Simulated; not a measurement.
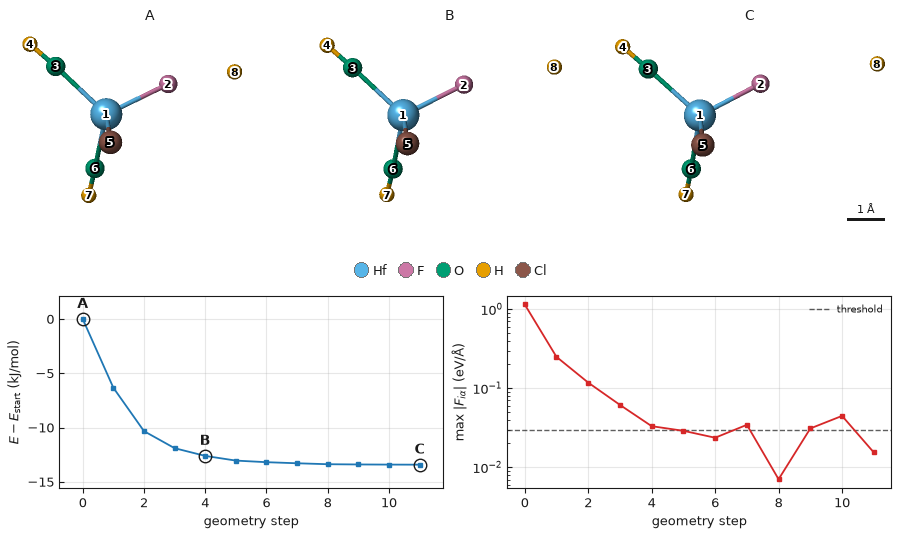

Frames of a relaxation of HfH3O2ClF (multiplicity 2), marked on the history of the run. The picture is a ball-and-stick view, seen at a tilt.

The run was meant to prepare an end point of a later path (reaction) calculation, from a guessed geometry; whether the relaxed structure still is that end point isn't judged here.

All numbers below come from UHF/def2-SVP.

Input
```yaml
crystal:
  periodic: [false, false, false]
  atoms:
    - { symbol: Hf, position_ang: [0.001783, -0.06169, 0.049255] }
    - { symbol: F, position_ang: [0.174173, 0.255588, 1.970631] }
    - { symbol: O, position_ang: [1.749176, -0.334992, -0.686368] }
    - { symbol: H, position_ang: [2.58804, -0.488913, -1.079753] }
    - { symbol: Cl, position_ang: [-1.005031, 1.851819, -0.977566] }
    - { symbol: O, position_ang: [-1.117672, -1.590787, -0.222363] }
    - { symbol: H, position_ang: [-1.673087, -2.331261, -0.381677] }
    - { symbol: H, position_ang: [-0.088481, -0.039463, 4.067141] }
magnetization:
  spin_polarized: true
  initial_magnetization: 1
basis:
  gaussian: { orbitals: def2-SVP }
hamiltonian:
  xc: hf
relax:
  f_tol: 0.03
  max_steps: 50
```

Run as
```bash
dft run input.yaml --threads 2 --pin off --max-ram 3072MiB --backend cpu --events-out ev --progress --plain --runs-dir out
```

> Describe the path.

Over 11 geometry steps the energy falls by 13.4 kJ/mol. Largest force component: 1.1 eV/Å at the start, 0.015 eV/Å at the end. The atom that moves furthest after the best rigid fit is H8 (1.32 Å). By element the largest moves are H 1.32 Å, F 0.28 Å, Cl 0.24 Å, O 0.23 Å, Hf 0.21 Å. Some distances before and after: Hf1–F2 1.955 → 1.922 Å, Hf1–Cl5 2.394 → 2.404 Å. The run took 32 s on 2 threads of Arm Neoverse V1, on a shared host, peak memory 0.29 GiB. From step 0 to 4: H8 moves most (0.62 Å), energy −12.6 kJ/mol. From step 4 to 11: H8 moves most (0.71 Å), energy −0.81 kJ/mol.

```
step  E − E(0), kJ/mol  largest force component, eV/Å
   0              0.00                         1.1471
   1             -6.33                         0.2495
   2            -10.32                         0.1178
   3            -11.89                         0.0615
   4            -12.60                         0.0331
   5            -13.03                         0.0289
   6            -13.18                         0.0236
   7            -13.28                         0.0345
   8            -13.37                         0.0071
   9            -13.39                         0.0310
  10            -13.40                         0.0447
  11            -13.41                         0.0154
```

Limits of the set-up: Hartree-Fock leaves out electron correlation.
